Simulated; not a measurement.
# CsSnI₃ seen along its three axes

CsSnI₃ (space group R3̄c, No. 167); a = 8.625 Å and c = 20.114 Å. Cell and atoms were relaxed with LDA.

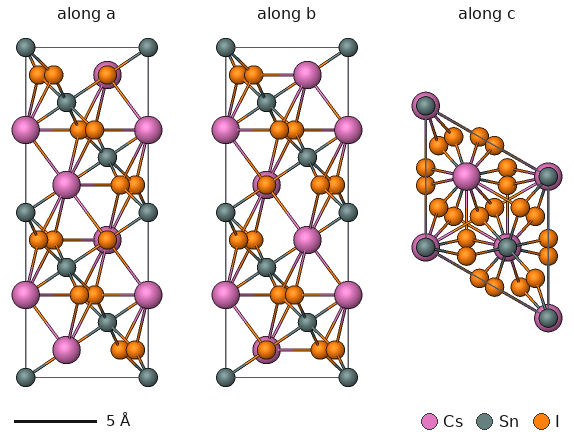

Down c the outline of the cell is a rhombus with angles of 60° and 120°, 8.62 Å on a side. The other two views show the cell's height c = 20.11 Å.

Atoms that lie behind one another merge in such a view: the 50 balls drawn show at 30 places down a, 30 places down b and 28 places down c.

This arrangement was built for the calculation; it isn't taken from a measured crystal.

The run (cell relaxation, LDA, CsSnI3, 10 atoms, k-mesh 6×6×6, cutoff 420 eV) took 50 s on 8 threads of Arm Neoverse V1, shared host.
